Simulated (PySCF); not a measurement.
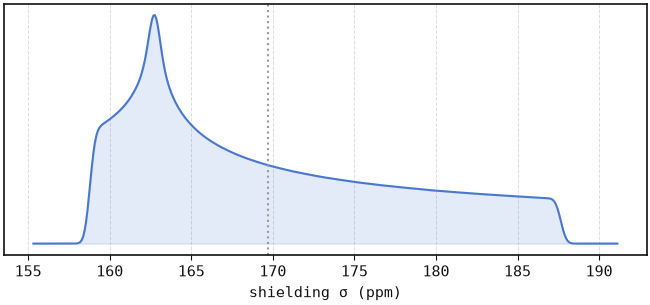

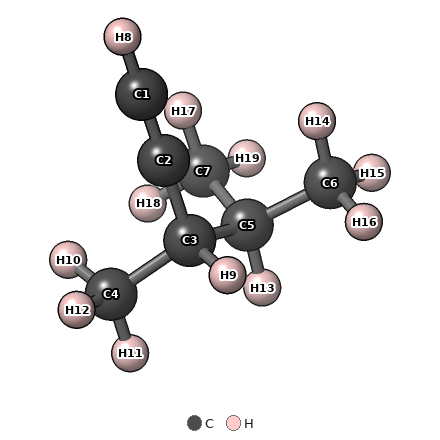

Static powder pattern (¹³C) from GIAO shielding tensors of C₇H₁₂, SMILES C#C[C@@H](C)C(C)C, PBE0/pcSseg-1, PySCF, at a GFN2-xTB geometry (no frequency check); absolute shielding, one fixed geometry of the isolated molecule without any motion, no dipolar terms. The dotted line is the isotropic value; skew is 3(σiso − σ22)/span.

**The pattern belongs to C7. Give the principal values, span and skew.**

C7: σ11, σ22, σ33 = 159, 163, 188 ppm, isotropic 170, span 29 ppm, skew 0.73.

Caveats: the tight-binding geometry is rougher than a DFT one and adds to the error; one conformer of a flexible molecule.

The PBE0/pcSseg-1 NMR shielding run behind this (19 atoms in its input) took 27 s (wall time) on one thread of Arm Neoverse V1, with a peak memory of 0.98 GiB. The host was shared with other jobs, which can slow a run.
